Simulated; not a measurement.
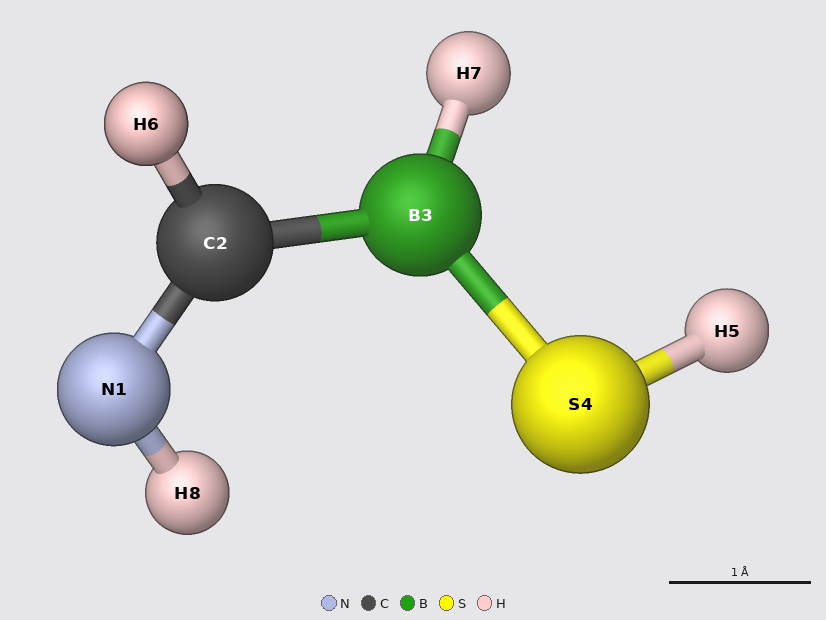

Orthographic view with a scale bar. Computed geometry: PBE0-D4/def2-TZVP optimisation. No frequency run is at hand to confirm it as a minimum.

Reconstruct the coordinates (Å) as seen: x to the right, y up, z towards the viewer, origin at the mean of the atomic positions.

```xyz
8
CH4BNS
N   -1.73  -0.75   0.26
C   -1.01   0.29   0.40
B    0.45   0.49  -0.13
S    1.59  -0.86   0.07
H    2.63  -0.33  -0.60
H   -1.50   1.14   0.91
H    0.79   1.50  -0.67
H   -1.21  -1.48  -0.23
```

The PBE0-D4/def2-TZVP run behind this (8 atoms in its input) needed 42 s of wall time on 2 threads of Arm Neoverse V1. The host was shared, so the time is rough. The program was a development build.
